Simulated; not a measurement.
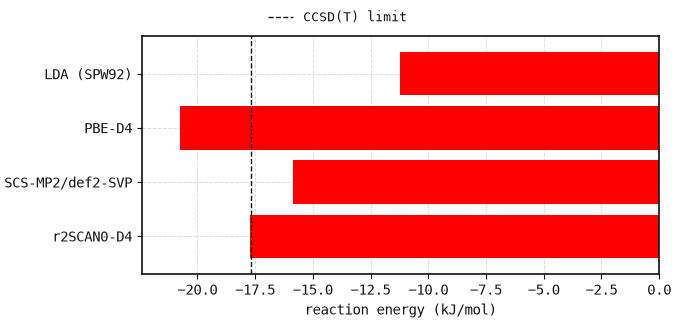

Electronic reaction energy of Si₂N₂H₈O (N[SiH2][SiH](N)O) + HCl (Cl) → Si₂N₂H₇Cl (N[SiH2][SiH](N)Cl) + H₂O (O) (SMILES in brackets) at several levels (functionals in def2-TZVPP unless a basis is named), isolated molecules at PBE0-D4 triple-zeta geometries, minima by their frequencies, no zero-point or thermal terms. The line is frozen-core CCSD(T) at the basis limit (MP2 extrapolated from triple and quadruple zeta, plus CCSD(T) less MP2 in a smaller set). The distance of SCS-MP2/def2-SVP to the limit includes basis error. The limit lies 5.8 kJ/mol from CCSD(T)/def2-TZVPP, so the line itself is uncertain by a part of that.

What range do the values span, the line included?

Answer. From −20.7 kJ/mol (PBE-D4) to −11.2 kJ/mol (LDA (SPW92)).

Which level comes closest to the line (CCSD(T) limit), and which misses most?

Answer. Closest r2SCAN0-D4 (−17.7 kJ/mol), against −17.7 kJ/mol; farthest LDA (SPW92) (−11.2 kJ/mol).

Caveats: one conformer of each flexible molecule.
